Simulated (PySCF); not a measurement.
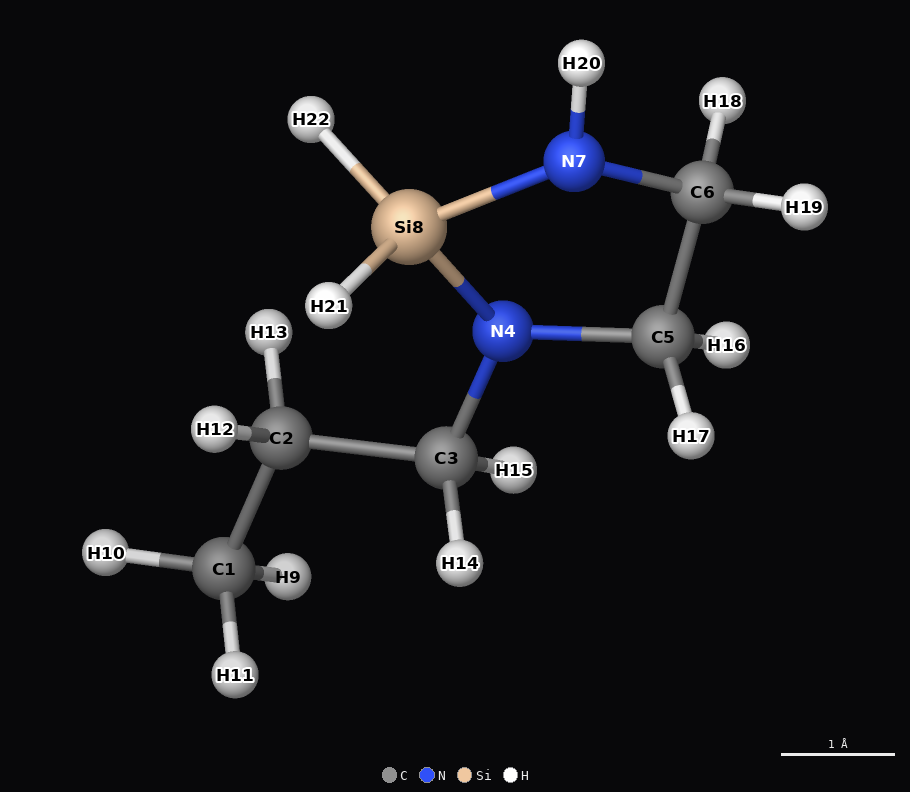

The geometry was computed by an optimisation with GFN2-xTB. No frequency run is at hand to confirm it as a minimum.

Estimate the angles C1–C2–H13, C2–C1–H9, C2–C1–H10, C2–C1–H11, C2–C3–N4, C3–C2–H12, N4–Si8–N7, N4–Si8–H21, N4–Si8–H22, C6–C5–H17, C6–N7–Si8, N7–Si8–H21.

```tsv
angle	degrees
C1–C2–H13	109.9
C2–C1–H9	110.5
C2–C1–H10	110.5
C2–C1–H11	110.7
C2–C3–N4	111.9
C3–C2–H12	108.8
N4–Si8–N7	92.7
N4–Si8–H21	119.1
N4–Si8–H22	108.0
C6–C5–H17	110.1
C6–N7–Si8	111.5
N7–Si8–H21	106.2
```

Cost: the PBE0/pcSseg-1 NMR shielding run behind this (22 atoms in its input) needed 38 s (wall time) on one thread (processor not recorded).
